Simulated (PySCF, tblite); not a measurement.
# C2H16Cl2NSi4+, a complex of two parts: infrared bands, NMR shifts and interaction energy

Wanted: the infrared bands, NMR shifts and interaction energy for `[SiH3][Si]([SiH3])(CCl)[SiH2]Cl` with `C[NH3+]`.

Programs: tblite 0.8.0 and PySCF 2.14.0. All values are calculated, for the isolated system unless a continuum is named. Atoms count from 0, parts from 1.

## 1. Starting point

25 atoms, charge 1, multiplicity 1; geometry: rigid parts in contact. Parts: 1 = atoms 0–16, `[SiH3][Si]([SiH3])(CCl)[SiH2]Cl`, charge 0; 2 = atoms 17–24, `C[NH3+]`, charge 1.

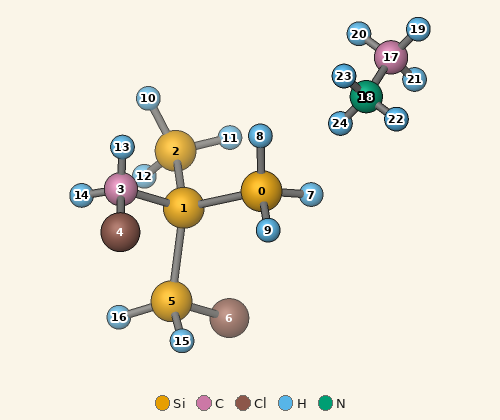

The starting geometry (silicon amber, carbon pink, chlorine brown, hydrogen blue, nitrogen teal), atoms numbered.

## 2. Bringing the parts together with GFN2-xTB

What the job is given:

```
{"job": {"kind": "dock", "xc": "GFN2-xTB", "basis": "xTB"}, "charge": 1, "multiplicity": 1, "parts": [{"atoms": "0-16", "charge": 0, "multiplicity": 1}, {"atoms": "17-24", "charge": 1, "multiplicity": 1}]}
Si     2.080625     0.572111     0.926619
Si    -0.024985     0.016322     0.035088
Si    -1.708967     1.629685     0.370023
C     -0.621260    -1.534552     1.034708
Cl     0.540222    -2.872974     0.800461
Si     0.098783    -0.742201    -2.178895
Cl     0.399170     0.949771    -3.283080
H      2.504240     1.872470     0.400995
H      2.040461     0.690220     2.388312
H      3.135200    -0.390847     0.603128
H     -2.385381     1.493216     1.664874
H     -1.140562     2.977940     0.331351
H     -2.762077     1.584936    -0.648410
H     -0.663649    -1.347639     2.105134
H     -1.591380    -1.910849     0.717404
H      1.208483    -1.628273    -2.532006
H     -1.108926    -1.359336    -2.735708
C      3.814016     3.597246     3.859504
N      4.216343     2.213332     3.503713
H      4.431801     3.967727     4.674663
H      2.772040     3.614066     4.171358
H      3.934347     4.253822     3.000570
H      5.201620     2.189082     3.208115
H      4.104650     1.586021     4.311646
H      3.636116     1.856144     2.732615
```

With the program's defaults for keys left out, this is: GFN2-xTB search for minima from random contacts, gas phase.

On the command line:

```console
> OMP_NUM_THREADS=1 python cluster_run.py task.json out
```

The driver reads the jobs from task.json and runs them one after another.

Output:

```text
step      E/eV     max force
  0    -842.06306    1.071
  1    -842.09108    0.718
  2    -842.12382    0.404
  3    -842.13875    0.408
  4    -842.15493    0.419
  5    -842.16623    0.314
  6    -842.17273    0.156
  7    -842.17488    0.154
  8    -842.17651    0.099
  9    -842.17815    0.128
 10    -842.17941    0.108
 11    -842.18079    0.134
 12    -842.18274    0.170
 13    -842.18520    0.188
 14    -842.18753    0.147
 15    -842.18929    0.084
 16    -842.19065    0.106
 17    -842.19222    0.141
 18    -842.19482    0.207
 19    -842.19870    0.233
 20    -842.20326    0.178
 21    -842.20769    0.195
 22    -842.21210    0.201
 23    -842.21660    0.164
 24    -842.22086    0.171
 25    -842.22416    0.118
 26    -842.22631    0.087
 27    -842.22811    0.134
 28    -842.23040    0.184
 29    -842.23307    0.173
 30    -842.23488    0.150
 31    -842.23684    0.107
 32    -842.23823    0.085
 33    -842.23991    0.117
 34    -842.24110    0.124
 35    -842.24262    0.088
 36    -842.24347    0.072
 37    -842.24415    0.062
 38    -842.24490    0.061
 39    -842.24590    0.080
 40    -842.24706    0.073
 41    -842.24818    0.082
 42    -842.24921    0.088
 43    -842.25032    0.083
 44    -842.25175    0.097
 45    -842.25350    0.109
 46    -842.25527    0.102
 47    -842.25682    0.097
 48    -842.25824    0.091
 49    -842.25979    0.096
 50    -842.26152    0.109
 51    -842.26297    0.107
 52    -842.26341    0.131
 53    -842.26443    0.053
 54    -842.26486    0.040
 55    -842.26572    0.060
 56    -842.26633    0.075
 57    -842.26713    0.067
 58    -842.26778    0.056
 59    -842.26835    0.048
 60    -842.26877    0.049
 61    -842.26918    0.047
 62    -842.26948    0.036
 63    -842.26968    0.026
 64    -842.26985    0.032
 65    -842.27006    0.044
 66    -842.27044    0.047
 67    -842.27088    0.046
 68    -842.27135    0.045
 69    -842.27179    0.043
 70    -842.27224    0.050
 71    -842.27272    0.050
 72    -842.27321    0.056
 73    -842.27371    0.044
 74    -842.27418    0.052
 75    -842.27466    0.043
 76    -842.27518    0.056
 77    -842.27585    0.065
 78    -842.27657    0.058
 79    -842.27719    0.046
 80    -842.27766    0.053
 81    -842.27811    0.046
 82    -842.27855    0.054
 83    -842.27894    0.050
 84    -842.27926    0.047
 85    -842.27950    0.049
 86    -842.27973    0.034
 87    -842.27998    0.043
 88    -842.28021    0.032
 89    -842.28040    0.044
 90    -842.28058    0.042
 91    -842.28078    0.034
 92    -842.28097    0.031
 93    -842.28114    0.029
 94    -842.28132    0.039
 95    -842.28155    0.047
 96    -842.28188    0.063
 97    -842.28223    0.057
 98    -842.28250    0.032
 99    -842.28269    0.037
100    -842.28287    0.035
101    -842.28314    0.046
102    -842.28353    0.043
103    -842.28385    0.041
104    -842.28415    0.040
105    -842.28448    0.051
106    -842.28486    0.051
107    -842.28527    0.051
108    -842.28568    0.048
109    -842.28612    0.045
110    -842.28665    0.056
111    -842.28728    0.064
112    -842.28796    0.079
113    -842.28852    0.051
114    -842.28893    0.048
115    -842.28924    0.046
116    -842.28957    0.045
117    -842.28984    0.048
118    -842.29019    0.044
119    -842.29058    0.048
120    -842.29097    0.041
121    -842.29136    0.055
122    -842.29175    0.061
123    -842.29223    0.068
124    -842.29279    0.054
125    -842.29325    0.037
126    -842.29356    0.042
127    -842.29397    0.053
128    -842.29446    0.059
129    -842.29501    0.050
130    -842.29547    0.046
131    -842.29582    0.044
132    -842.29613    0.056
133    -842.29646    0.051
134    -842.29678    0.044
135    -842.29705    0.043
136    -842.29726    0.034
137    -842.29744    0.032
138    -842.29763    0.033
139    -842.29786    0.033
140    -842.29814    0.052
141    -842.29847    0.069
142    -842.29880    0.070
143    -842.29910    0.056
144    -842.29938    0.041
145    -842.29966    0.040
146    -842.29995    0.048
147    -842.30024    0.046
148    -842.30051    0.042
149    -842.30077    0.029
150    -842.30098    0.051
151    -842.30116    0.042
152    -842.30131    0.039
153    -842.30151    0.034
154    -842.30167    0.035
155    -842.30193    0.050
156    -842.30213    0.049
157    -842.30232    0.041
158    -842.30256    0.049
159    -842.30288    0.043
160    -842.30320    0.039
161    -842.30341    0.033
162    -842.30353    0.029
163    -842.30365    0.032
164    -842.30378    0.027
165    -842.30393    0.027
166    -842.30407    0.028
167    -842.30419    0.034
168    -842.30432    0.034
169    -842.30449    0.031
170    -842.30469    0.032
171    -842.30483    0.030
172    -842.30502    0.037
173    -842.30521    0.032
174    -842.30544    0.038
175    -842.30566    0.039
176    -842.30588    0.036
177    -842.30611    0.044
178    -842.30640    0.040
179    -842.30674    0.046
180    -842.30711    0.050
181    -842.30743    0.038
182    -842.30767    0.043
183    -842.30787    0.037
184    -842.30801    0.047
185    -842.30824    0.036
186    -842.30844    0.026
187    -842.30872    0.029
188    -842.30885    0.027
189    -842.30902    0.024
190    -842.30912    0.022
191    -842.30922    0.018
192    -842.30931    0.024
193    -842.30942    0.024
194    -842.30954    0.026
195    -842.30969    0.022
196    -842.30986    0.027
197    -842.31006    0.033
198    -842.31026    0.037
199    -842.31046    0.036
200    -842.31062    0.034
201    -842.31062    0.034
202    -842.31642    0.080
203    -842.31964    0.085
204    -842.32279    0.094
205    -842.32626    0.124
206    -842.32970    0.186
207    -842.33463    0.223
208    -842.34099    0.278
209    -842.34848    0.348
210    -842.35576    0.440
211    -842.36306    0.567
212    -842.36639    0.678
213    -842.37235    0.810
214    -842.37112    0.736
215    -842.38082    0.821
216    -842.39393    0.704
217    -842.40523    0.630
218    -842.40958    0.706
219    -842.43078    0.520
220    -842.44401    0.623
221    -842.46199    0.522
222    -842.47556    0.417
223    -842.49561    0.346
224    -842.50742    0.190
225    -842.48980    0.635
226    -842.52319    0.292
227    -842.53023    0.215
228    -842.53771    0.207
229    -842.53535    0.259
230    -842.54303    0.195
231    -842.54605    0.091
232    -842.54795    0.065
233    -842.54720    0.208
234    -842.55037    0.094
235    -842.55052    0.141
236    -842.55207    0.087
237    -842.55251    0.096
238    -842.55363    0.037
239    -842.55432    0.111
240    -842.55505    0.081
241    -842.55587    0.099
242    -842.55690    0.090
243    -842.55763    0.055
244    -842.55863    0.072
245    -842.55992    0.123
246    -842.55985    0.103
247    -842.56118    0.126
248    -842.56106    0.201
249    -842.56268    0.061
250    -842.56280    0.073
251    -842.56368    0.065
252    -842.56392    0.088
253    -842.56498    0.041
254    -842.56528    0.076
255    -842.56587    0.074
256    -842.56662    0.067
257    -842.56710    0.084
258    -842.56778    0.041
259    -842.56824    0.069
260    -842.56890    0.044
261    -842.56886    0.097
262    -842.56897    0.115
263    -842.56627    0.239
264    -842.56987    0.071
265    -842.56986    0.092
266    -842.57077    0.031
267    -842.57104    0.036
268    -842.57149    0.054
269    -842.57195    0.057
270    -842.57232    0.064
271    -842.57281    0.060
272    -842.57351    0.039
273    -842.57443    0.066
274    -842.57532    0.085
275    -842.57602    0.062
276    -842.57666    0.108
277    -842.57707    0.055
278    -842.57744    0.049
279    -842.57800    0.047
280    -842.57858    0.054
281    -842.57948    0.120
282    -842.57948    0.120
283    -842.58308    0.125
284    -842.58448    0.058
285    -842.58475    0.214
286    -842.58811    0.053
287    -842.59005    0.091
288    -842.59018    0.195
289    -842.59265    0.125
290    -842.59401    0.125
291    -842.59584    0.095
292    -842.59609    0.187
293    -842.59692    0.132
294    -842.59782    0.218
295    -842.60051    0.115
296    -842.60097    0.306
297    -842.60167    0.228
298    -842.60085    0.249
299    -842.60519    0.182
300    -842.60667    0.198
301    -842.60719    0.150
302    -842.60883    0.249
303    -842.61208    0.210
304    -842.61520    0.191
305    -842.61509    0.239
306    -842.62290    0.151
307    -842.62552    0.192
308    -842.62168    0.293
309    -842.63392    0.100
310    -842.63374    0.166
311    -842.63564    0.166
312    -842.63265    0.275
313    -842.63764    0.198
314    -842.63540    0.202
315    -842.63877    0.195
316    -842.63698    0.224
317    -842.64220    0.113
318    -842.63611    0.265
319    -842.64289    0.114
320    -842.63853    0.192
321    -842.64408    0.052
322    -842.64314    0.109
323    -842.64446    0.051
324    -842.64392    0.103
325    -842.64481    0.035
326    -842.64492    0.041
327    -842.64519    0.045
328    -842.64530    0.047
329    -842.64554    0.042
330    -842.64558    0.029
331    -842.64567    0.017
332    -842.64573    0.038
333    -842.64588    0.024
334    -842.64593    0.023
335    -842.64602    0.018
336    -842.64604    0.035
337    -842.64610    0.012

distinct minima (kcal/mol above the one taken): 0.00 -3.55
by PBE0-D3(BJ)/def2-SVP single points: 0.00 4.49
binding energy -21.119 kcal/mol
```

It took 2.6 min on 1 thread of Intel Xeon at 2.70GHz, shared host.

The steps of the relaxation:

```csv
step,energy from step 0 (eV),largest force (eV/Å)
0,0.0000,1.0713
14,-0.1245,0.1471
28,-0.1673,0.1839
42,-0.1861,0.0889
56,-0.2033,0.0749
70,-0.2092,0.0504
84,-0.2162,0.0470
98,-0.2194,0.0316
112,-0.2249,0.0788
126,-0.2305,0.0420
140,-0.2351,0.0521
154,-0.2386,0.0343
168,-0.2413,0.0337
182,-0.2446,0.0431
196,-0.2468,0.0269
210,-0.2927,0.4397
224,-0.4444,0.1904
238,-0.4906,0.0366
252,-0.5009,0.0873
266,-0.5077,0.0317
280,-0.5155,0.0540
294,-0.5348,0.2184
308,-0.5586,0.2928
322,-0.5801,0.1089
336,-0.5830,0.0345
337,-0.5830,0.0119
```

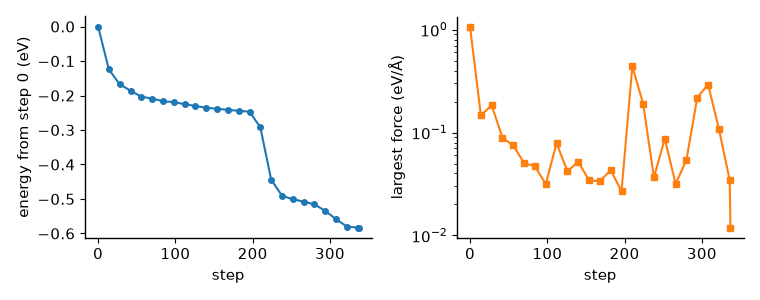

Energy and largest force along the relaxation.

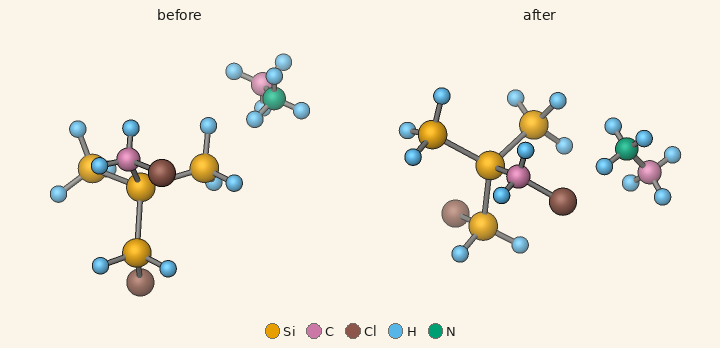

Before and after, at one scale.

Close pairs (by a distance rule), those that changed most:

```csv
bond,before (Å),after (Å),change (Å)
N18–H24,1.029,1.067,+0.038
Si1–C3,1.939,1.966,+0.027
Si0–H8,1.467,1.490,+0.023
Si5–Cl6,2.043,2.023,-0.020
Si0–H9,1.464,1.478,+0.013
Si0–H7,1.465,1.452,-0.013
C17–N18,1.484,1.476,-0.008
Si1–Si5,2.344,2.349,+0.006
```

Contacts between the parts in the structure taken on (a selection, picked against the atoms' radii; other short pairs can be missing):

```csv
atoms,distance (Å),kind (by distance and angle),angle (°)
H24···Cl4,1.98,hydrogen bond,175
```

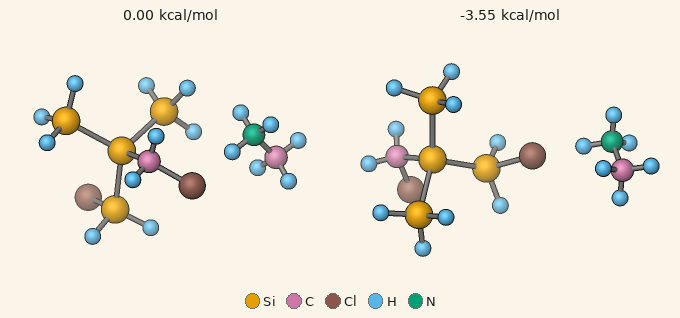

The minima found from 4 starts, with xTB energies counted from the one taken on, which the DFT single points put lowest.

## 3. Infrared spectrum: GFN2-xTB

What the job is given:

```
{"job": {"kind": "ir", "xc": "GFN2-xTB", "basis": "xTB"}, "charge": 1, "multiplicity": 1, "parts": [{"atoms": "0-16", "charge": 0, "multiplicity": 1}, {"atoms": "17-24", "charge": 1, "multiplicity": 1}]}
Si     0.958629     2.136779     2.427610
Si    -0.396859     0.923698     0.929693
Si    -2.517504     0.334617     1.780573
C      0.560915    -0.786388     0.782171
Cl     2.199965    -0.619556     0.100237
Si    -0.342435     1.838742    -1.233378
Cl    -1.287711     3.616665    -1.038493
H      0.251604     3.140045     3.203699
H      1.649845     1.261582     3.415059
H      2.113338     2.811049     1.798914
H     -2.381647    -0.116710     3.166976
H     -3.356418     1.527507     1.736193
H     -3.121562    -0.738359     0.991299
H      0.681225    -1.292100     1.737448
H      0.048679    -1.466815     0.104639
H      1.008946     2.099019    -1.740352
H     -1.037358     1.033120    -2.234990
C      5.098032     1.390447     1.348234
N      4.187727     0.507606     2.104276
H      5.820075     1.859709     2.012829
H      4.519046     2.162711     0.849998
H      5.629578     0.812845     0.596661
H      4.713691    -0.228728     2.583131
H      3.642019     1.045057     2.791818
H      3.485608     0.061347     1.436337
```

With the program's defaults for keys left out, this is: GFN2-xTB harmonic vibrations, gas phase.

Output:

```text
mode    cm-1     km/mol
  1       7.8      3.21
  2      22.0      1.15
  3      37.6      1.92
  4      40.6      0.02
  5      50.4      0.20
  6      58.1      1.78
  7      65.9      2.06
  8      75.2      2.59
  9      85.0      0.37
 10      89.3      5.58
 11     118.6     14.35
 12     133.6      0.35
 13     140.3      6.01
 14     151.8      4.90
 15     188.1      7.25
 16     211.0     23.67
 17     292.3     84.15
 18     310.7      6.00
 19     353.8      2.74
 20     366.5     19.59
 21     382.1      0.99
 22     389.3      5.09
 23     402.0      4.38
 24     424.7     20.05
 25     460.5     14.33
 26     471.0      5.29
 27     507.1     42.82
 28     556.2     16.56
 29     585.2     53.32
 30     648.9    575.96
 31     683.3     71.62
 32     691.9     47.24
 33     735.6    955.47
 34     768.7    426.01
 35     780.1    161.86
 36     788.4     96.44
 37     796.7    142.14
 38     797.8    125.68
 39     885.1    190.60
 40     893.4     75.71
 41     919.5     71.30
 42    1053.3     10.75
 43    1119.3      3.24
 44    1182.2      7.35
 45    1200.1      4.14
 46    1205.2      8.49
 47    1368.9     81.99
 48    1399.7     45.68
 49    1411.3     99.74
 50    1431.0     48.08
 51    1437.9     15.92
 52    1451.0     21.50
 53    1454.2      9.39
 54    2019.4    329.93
 55    2129.2    177.21
 56    2193.7    223.99
 57    2247.1     83.98
 58    2250.0    177.66
 59    2263.9    273.06
 60    2298.4    217.07
 61    2353.3    212.86
 62    2602.4   1692.72
 63    2996.7      3.41
 64    3000.6      5.73
 65    3065.9      1.19
 66    3078.0      0.26
 67    3082.8      0.50
 68    3206.6    151.28
 69    3311.0     75.21
```

Run time: 9.4 s. Hardware: 1 thread of Intel Xeon at 2.70GHz, shared host; peak memory 0.27 GiB.

The strongest bands and the atoms that carry them:

```csv
cm⁻¹,km/mol,atoms
649,576.0,"H15 44 %, H16 33 %"
736,955.5,"H11 20 %, H12 17 %, H10 17 %, H7 13 %"
769,426.0,"H9 16 %, H7 15 %, H12 14 %, H8 13 %"
2019,329.9,H8 95 %
2264,273.1,H12 89 %
2602,1692.7,H24 93 %
```

Strongest bands of the parts alone (cm⁻¹, km/mol): part 1: 654 (591), 745 (949), 777 (490); part 2: 1366 (197), 3234 (107), 3235 (107).

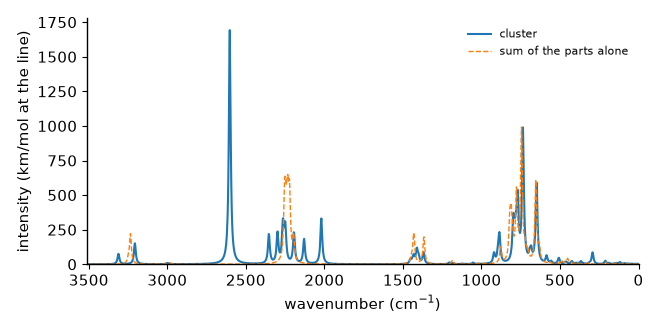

Infrared spectrum, unscaled, lines 14 cm⁻¹ wide, with the parts alone dashed.

On forming the cluster at 298.15 K and 1 atm (harmonic, kcal/mol): zero-point energy +0.38, all enthalpy terms beyond the electronic energy +0.52, −TΔS +10.35.

(Part 1 of 4 ends here.)
